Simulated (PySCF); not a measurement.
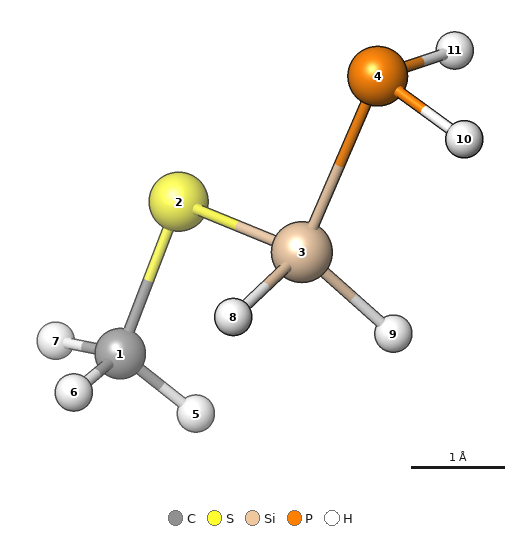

The starting structure (ball-and-stick view, seen at a tilt; atoms are numbered from 1 in the order of the input). Bond lengths as drawn: C–H 1.05 to 1.10 Å, C–S 1.81 Å, H–P 1.36 to 1.37 Å, H–Si 1.44 to 1.45 Å, P–Si 2.28 Å and S–Si 2.13 Å.

Run report: CH$_{7}$PSSi, geometry relaxation

System: CH$_{7}$PSSi.
Method: PBE0-D3(BJ)/def2-SVP geometry optimisation, gas phase (PySCF 2.14.0).

### Input
```
{"job": {"xc": "PBE0", "basis": "def2-SVP", "d3": "d3bj", "grid": 1, "shake": 0.01, "kind": "geom"}, "charge": 0, "multiplicity": 1}
C     -2.234840    -0.129810     0.081440
S     -0.840470     0.789110     0.770040
Si     0.729760    -0.242420    -0.237600
P      2.719650     0.492080     0.596260
H     -2.272250     0.001860    -1.011960
H     -2.194020    -1.147730     0.345600
H     -3.136340     0.336200     0.510380
H      0.633420    -1.662720     0.061990
H      0.552140    -0.044230    -1.652040
H      3.421320    -0.120330    -0.389390
H      2.659750     1.702160    -0.050470
```

The first line tells a small driver script what to run in PySCF; the rest is the geometry in Å.

Command:
```bash
OMP_NUM_THREADS=1 python <driver script> task.json out
```

### Log
```
step   0  E = -1070.58057040  max force = 0.037161
step   1  E = -1070.58793918  max force = 0.010209
step   2  E = -1070.58841963  max force = 0.001951
step   3  E = -1070.58845750  max force = 0.000291
step   4  E = -1070.58847508  max force = 0.000848
step   5  E = -1070.58849594  max force = 0.000857
step   6  E = -1070.58850328  max force = 0.000356
optimisation converged
```

### Trajectory as extended XYZ (Å, eV, eV/Å), 7 frames, from step=0 to step=6
```
11
Properties=species:S:1:pos:R:3:forces:R:3 step=0 energy=-29131.98117
C    -2.2348   -0.1298    0.0814   -0.3587   1.9109  -0.6220
S    -0.8405    0.7891    0.7700    0.2731   0.2720   0.3694
Si    0.7298   -0.2424   -0.2376    0.3428   0.6289   1.0312
P     2.7197    0.4921    0.5963   -1.1375  -0.3745   1.8688
H    -2.2723    0.0019   -1.0120   -0.0701  -0.1503   0.0590
H    -2.1940   -1.1477    0.3456    0.0103  -1.7471   0.4083
H    -3.1363    0.3362    0.5104    0.0282  -0.1540  -0.0491
H     0.6334   -1.6627    0.0620   -0.0038  -0.8229   0.0961
H     0.5521   -0.0442   -1.6520   -0.0117   0.0872  -1.1797
H     3.4213   -0.1203   -0.3894    0.9713  -0.8075  -1.3432
H     2.6597    1.7022   -0.0505   -0.0439   1.1574  -0.6390
11
Properties=species:S:1:pos:R:3:forces:R:3 step=1 energy=-29132.18168
C    -2.3314    0.0112   -0.0403    0.0501  -0.5250   0.1787
S    -0.8930    0.8726    0.6689    0.0731   0.0139  -0.0573
Si    0.6651   -0.1361   -0.4030   -0.0107   0.0013  -0.1290
P     2.6242    0.6967    0.3759    0.1569   0.0349  -0.3850
H    -2.3663    0.1037   -1.1328   -0.0096   0.0539  -0.0826
H    -2.3227   -1.0651    0.2384   -0.0236   0.3810  -0.1080
H    -3.2284    0.4729    0.3886   -0.0490   0.0581   0.0138
H     0.6195   -1.6120   -0.1331    0.0443   0.0745   0.0217
H     0.4973    0.0386   -1.8896   -0.0185   0.0105   0.1431
H     3.3751    0.0520   -0.6854   -0.2058   0.2042   0.2862
H     2.5024    1.9464   -0.3392   -0.0072  -0.3072   0.1184
11
Properties=species:S:1:pos:R:3:forces:R:3 step=2 energy=-29132.19476
C    -2.3303    0.0103   -0.0419   -0.0144  -0.1003   0.0166
S    -0.8845    0.8636    0.6659    0.0164   0.0007  -0.0148
Si    0.6721   -0.1426   -0.4047   -0.0065  -0.0236  -0.0201
P     2.6224    0.6969    0.3762    0.0248  -0.0015  -0.0714
H    -2.3703    0.1194   -1.1353   -0.0050   0.0223   0.0040
H    -2.3324   -1.0589    0.2232    0.0075   0.0695  -0.0154
H    -3.2220    0.4803    0.3945    0.0045   0.0147  -0.0087
H     0.6437   -1.6135   -0.1266    0.0153   0.0033   0.0101
H     0.4947    0.0329   -1.8828   -0.0103   0.0101   0.0206
H     3.3713    0.0689   -0.6738   -0.0363   0.0374   0.0608
H     2.4772    1.9237   -0.3462    0.0039  -0.0323   0.0183
11
Properties=species:S:1:pos:R:3:forces:R:3 step=3 energy=-29132.19579
C    -2.3315    0.0129   -0.0457   -0.0096   0.0128  -0.0103
S    -0.8804    0.8533    0.6672    0.0065  -0.0006   0.0017
Si    0.6755   -0.1533   -0.4027   -0.0025  -0.0150   0.0006
P     2.6197    0.7006    0.3764   -0.0116   0.0018   0.0125
H    -2.3732    0.1364   -1.1374   -0.0004   0.0049   0.0020
H    -2.3390   -1.0563    0.2087    0.0025  -0.0099   0.0017
H    -3.2187    0.4866    0.3960    0.0021   0.0005  -0.0011
H     0.6587   -1.6232   -0.1194    0.0085  -0.0004   0.0028
H     0.4918    0.0220   -1.8787   -0.0063   0.0005  -0.0038
H     3.3733    0.0794   -0.6682    0.0111  -0.0071  -0.0040
H     2.4656    1.9225   -0.3478   -0.0004   0.0126  -0.0021
11
Properties=species:S:1:pos:R:3:forces:R:3 step=4 energy=-29132.19626
C    -2.3330    0.0170   -0.0510   -0.0013   0.0436  -0.0146
S    -0.8774    0.8422    0.6709    0.0001  -0.0026   0.0063
Si    0.6785   -0.1641   -0.3989    0.0009  -0.0044   0.0045
P     2.6167    0.7056    0.3778   -0.0175   0.0053   0.0286
H    -2.3746    0.1555   -1.1409    0.0021  -0.0039   0.0003
H    -2.3458   -1.0545    0.1907   -0.0018  -0.0262   0.0033
H    -3.2169    0.4913    0.3966    0.0003  -0.0059   0.0026
H     0.6732   -1.6330   -0.1109    0.0040  -0.0014  -0.0010
H     0.4893    0.0085   -1.8744   -0.0039  -0.0047  -0.0073
H     3.3775    0.0879   -0.6625    0.0180  -0.0149  -0.0173
H     2.4544    1.9246   -0.3488   -0.0009   0.0151  -0.0054
11
Properties=species:S:1:pos:R:3:forces:R:3 step=5 energy=-29132.19683
C    -2.3348    0.0252   -0.0630    0.0087   0.0441  -0.0087
S    -0.8739    0.8219    0.6800   -0.0071  -0.0048   0.0061
Si    0.6833   -0.1822   -0.3900    0.0048   0.0094   0.0063
P     2.6103    0.7158    0.3827   -0.0111   0.0063   0.0221
H    -2.3733    0.1909   -1.1492    0.0030  -0.0095  -0.0025
H    -2.3569   -1.0516    0.1533   -0.0053  -0.0222   0.0003
H    -3.2150    0.4966    0.3948   -0.0020  -0.0091   0.0032
H     0.6982   -1.6493   -0.0941   -0.0015  -0.0020  -0.0040
H     0.4847   -0.0174   -1.8653   -0.0007  -0.0068  -0.0049
H     3.3845    0.1018   -0.6504    0.0113  -0.0113  -0.0135
H     2.4346    1.9294   -0.3503   -0.0001   0.0061  -0.0044
11
Properties=species:S:1:pos:R:3:forces:R:3 step=6 energy=-29132.19703
C    -2.3351    0.0289   -0.0717    0.0082   0.0183  -0.0026
S    -0.8745    0.8119    0.6860   -0.0071  -0.0037   0.0024
Si    0.6853   -0.1890   -0.3834    0.0043   0.0091   0.0050
P     2.6068    0.7219    0.3879   -0.0028   0.0042   0.0071
H    -2.3695    0.2081   -1.1559    0.0017  -0.0059  -0.0028
H    -2.3612   -1.0510    0.1305   -0.0035  -0.0077  -0.0016
H    -3.2156    0.4959    0.3900   -0.0019  -0.0050   0.0004
H     0.7091   -1.6555   -0.0846   -0.0020  -0.0013  -0.0030
H     0.4831   -0.0295   -1.8589    0.0004  -0.0030  -0.0009
H     3.3872    0.1073   -0.6411    0.0019  -0.0043  -0.0022
H     2.4262    1.9320   -0.3503    0.0007  -0.0006  -0.0017
```

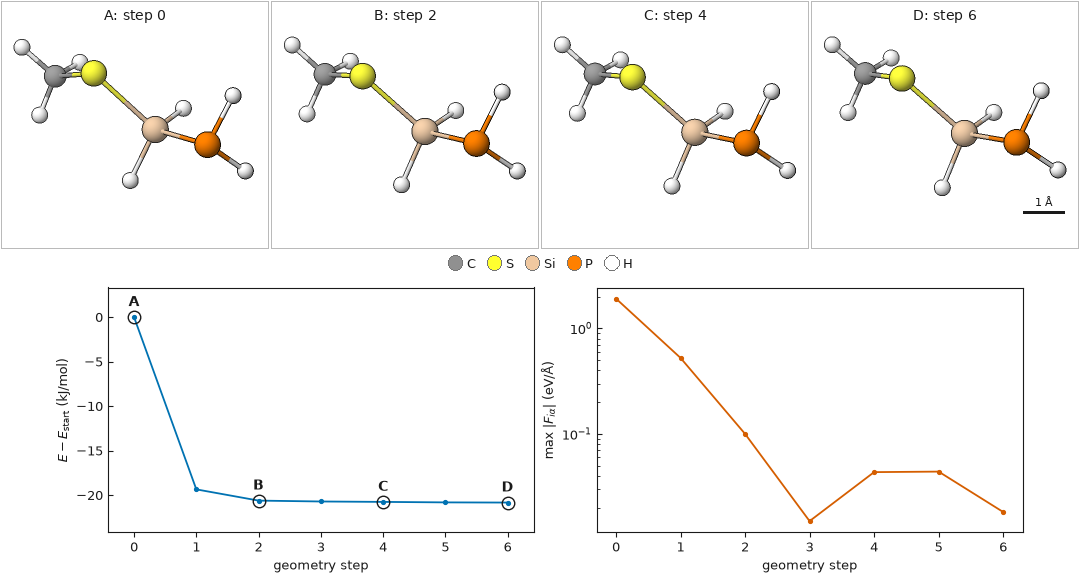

Frames of the relaxation (ball-and-stick view, seen at a tilt) above the curves, on which the letters mark them (steps are counted from 0).

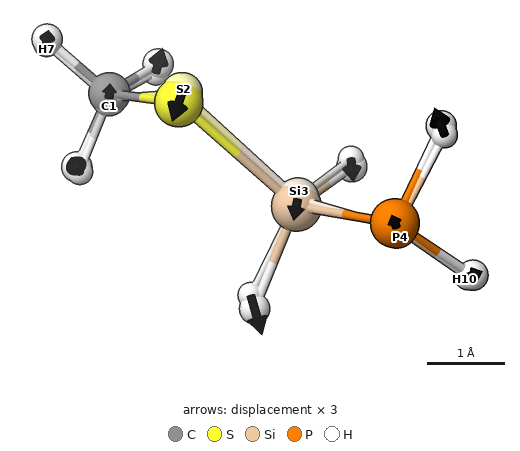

Start (faint) and end (solid) with the displacements as black arrows, magnified 3 times (ball-and-stick view, seen at a tilt). The two geometries are laid on each other by the best rigid fit. After 6 geometry steps the energy has fallen by 20.8 kJ/mol. Largest force component: 1.9 eV/Å at the start, 0.018 eV/Å at the end. The atom that moves furthest after the best rigid fit is H8 (0.19 Å). By element the largest moves are H 0.19 Å, S 0.15 Å, Si 0.10 Å, C 0.07 Å, P 0.06 Å. Among the contacts that change: P4–H10 1.356 → 1.430 Å, Si3–H9 1.439 → 1.498 Å, P4–H11 1.373 → 1.429 Å, C1–H6 1.052 → 1.099 Å. Among the angles that change: S2–Si3–P4 108.3° → 105.1°, S2–Si3–H8 109.0° → 111.7°, S2–Si3–H9 107.9° → 110.1°. (Atoms are counted from 1 in the order of the input.)

### Results in brief

```json
{"quantity": "outcome", "value": "converged"}
{"quantity": "total energy", "value": "−1070.588503 hartree"}
{"quantity": "dipole moment", "value": "2.02 D"}
{"quantity": "point group", "value": "C1"}
{"quantity": "hardware", "value": "1 CPU thread, shared host"}
{"quantity": "wall time", "value": "37 s"}
{"quantity": "peak memory", "value": "0.43 GiB"}
```

Hardware used: one thread of Intel Xeon Platinum 8488C. The machine was shared with other jobs.
